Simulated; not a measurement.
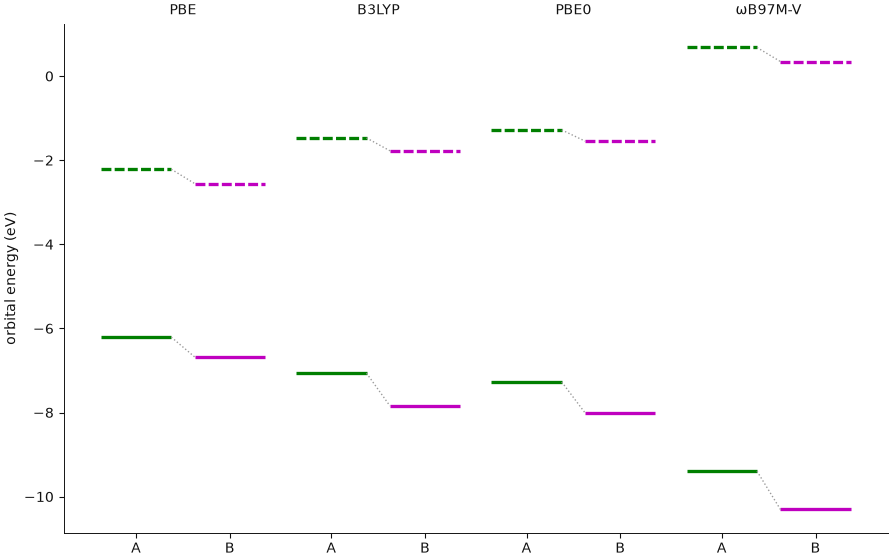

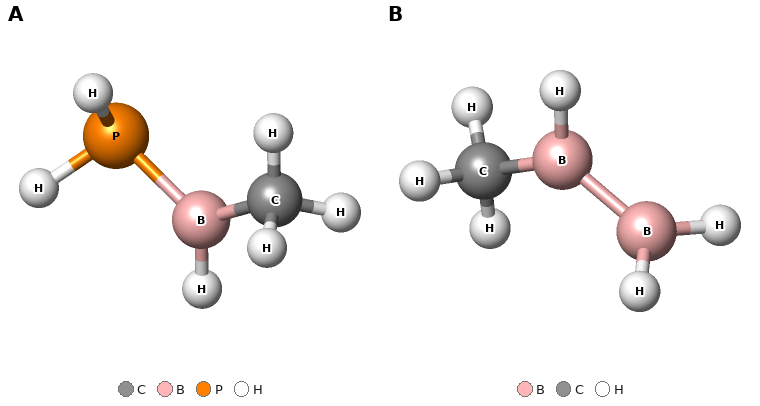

One change: A, CH₆BP (SMILES CBP), becomes B, CH₆B₂ (SMILES BBC). PH₂ on B is replaced by BH₂. HOMO (solid) and LUMO (dashed) computed in def2-TZVPP at PBE0-D4/def2-TZVP geometries, both minima by their frequencies, gas phase. Empty levels above zero depend strongly on the basis.

Q: What does the change do to HOMO and LUMO?

A: PBE: the HOMO falls by 0.47 eV, the LUMO falls by 0.34 eV, and the separation goes from 3.99 to 4.12 eV. B3LYP: the HOMO falls by 0.78 eV, the LUMO falls by 0.31 eV, and the separation goes from 5.59 to 6.07 eV. PBE0: the HOMO falls by 0.74 eV, the LUMO falls by 0.27 eV, and the separation goes from 5.99 to 6.47 eV. ωB97M-V: the HOMO falls by 0.91 eV, the LUMO falls by 0.33 eV, and the separation goes from 10.07 to 10.65 eV.

Q: Do the functionals agree on the effect?

A: They agree on the direction for both levels; the HOMO shift lies between −0.91 and −0.47 eV and the LUMO shift between −0.34 and −0.27 eV, while the separations themselves differ by up to 6.5 eV between functionals.
